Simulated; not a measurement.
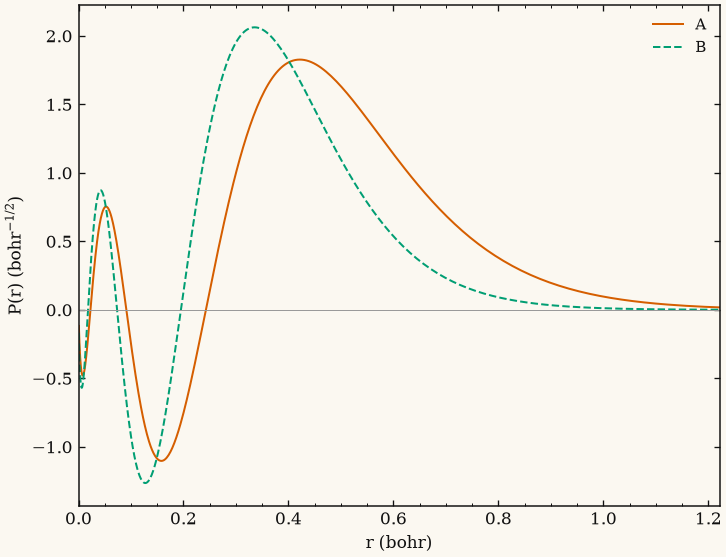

Two nuclei with the same 43 electrons, [Kr] 4d7 (high spin), were computed: Hf²⁹⁺; Po⁴¹⁺. Level of theory: scalar-relativistic Kohn-Sham, r2SCAN, spin-polarised, spherical densities, finite nucleus. Computed with the in-house radial solver.

The plot shows P(r) = r R(r) of the 4s up orbital in both runs (large components where relativistic).

Which curve belongs to which run?

Answer. A is Hf²⁹⁺ (⟨r⟩ = 0.436 bohr, eigenvalue −1469 eV); B is Po⁴¹⁺ (⟨r⟩ = 0.344 bohr, eigenvalue −2577 eV). The larger nuclear charge pulls the orbital in.

Timing: two timed runs behind this took 0.18 s of wall time each, on one thread (processor not recorded).
